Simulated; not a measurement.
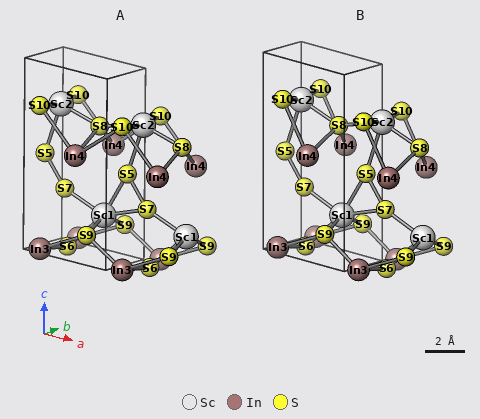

Two geometries of solid ScInS3 (a generated structure, set up in Pm) (coarse preliminary run), drawn at one scale. One is the start of a relaxation, the other its converged end. A ball-and-stick model of the cell of the calculation, repeated 2 × 1 × 1 with one cell outlined, seen slightly off an axis.

These are results of DFT PBE, scalar-relativistic, plane waves, PAW, not measurements. Set-up: plane-wave cutoff 420 eV; k-point mesh 4 × 4 × 2; occupations gaussian; smearing width 0.1 eV; no spin polarisation; cell and atoms relaxed; force threshold 0.04 eV/Å; at most 70 steps.

Which one is relaxed?

Answer. Structure A is the relaxed one. The atom that moves furthest relative to the cell is In4 (0.36 Å roughly along [3 0 1]). By element the largest moves are In 0.36 Å, S 0.28 Å, Sc 0.12 Å. The volume changes by +0.3 %, with a 4.640 → 4.704 Å (+1.4 %), b 5.163 → 5.226 Å (+1.2 %), c 10.270 → 9.986 Å (−2.8 %), β 102.1° → 100.6°. Near-neighbour distances that change, for instance: In4–S10 3.676 → 3.097 Å, Sc2–S5 2.874 → 2.747 Å, In4–S8 2.981 → 2.922 Å, Sc2–S6 2.653 → 2.607 Å. Among the angles between lasting bonds that change: S9–In3–S10 139.5° → 128.5°, S6–Sc2–S8 115.5° → 106.2°, S9–In3–S10 100.2° → 109.3°. The space group stays Pm (No. 6). The energy falls by 85.1 meV per cell of the calculation in 6 accepted moves (8 points after the start). The largest force component goes from 0.28 to 0.03 eV/Å. The pressure goes from −0.13 to 0.01 GPa. The line search rejected the trial step at point 4 of the run. At 1 point the geometry stayed and the basis and grid were re-selected for the new cell (energy shift of 0.1 meV per cell of the calculation at most each time). The run took 5.1 min on 1 thread of Intel(R) Xeon(R) Processor @ 2.50GHz (Skylake/Cascade Lake) (shared host), peak memory 0.56 GiB.
